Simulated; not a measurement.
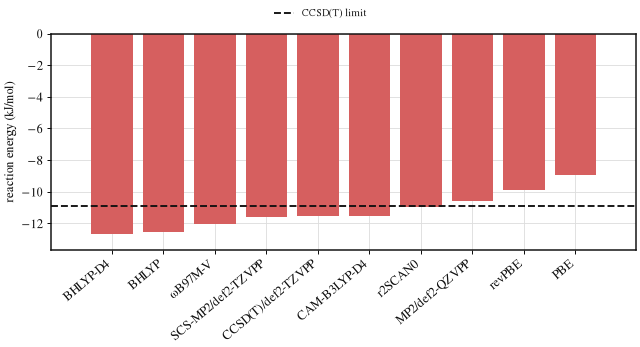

Electronic reaction energy of C₂H₇GaO (CC[O][GaH2]) + C₂H₃F₃O (OCC(F)(F)F) → C₂H₄F₃GaO (FC(F)(F)C[O][GaH2]) + C₂H₆O (CCO) (SMILES in brackets) at several levels (functionals in def2-TZVPP unless a basis is named), isolated molecules at PBE0-D4 triple-zeta geometries, minima by their frequencies, no zero-point or thermal terms. The line is frozen-core CCSD(T) at the basis limit (MP2 extrapolated from triple and quadruple zeta, plus CCSD(T) less MP2 in a smaller set). No dispersion term is added to BHLYP, r2SCAN0, revPBE and PBE. The distance of SCS-MP2/def2-TZVPP, CCSD(T)/def2-TZVPP and MP2/def2-QZVPP to the limit includes basis error.

Question: Which level comes closest to the line (CCSD(T) limit), and which misses most?

Answer: Closest r2SCAN0 (−11.0 kJ/mol), against −10.9 kJ/mol; farthest PBE (−8.9 kJ/mol).

Question: What do zero-point energy and temperature add?

Answer: Zero-point change −0.7 kJ/mol; at 298.15 K and 1 bar the CCSD(T) limit plus thermal terms gives an enthalpy of reaction of −11.2 and a free energy of −10.3 kJ/mol (harmonic PBE0-D4 modes, ideal gas).

Known limits of this run: no scalar relativity up to krypton; outer-core shells are correlated without core-valence functions, which makes the correlated values less sure; one conformer of each flexible molecule.
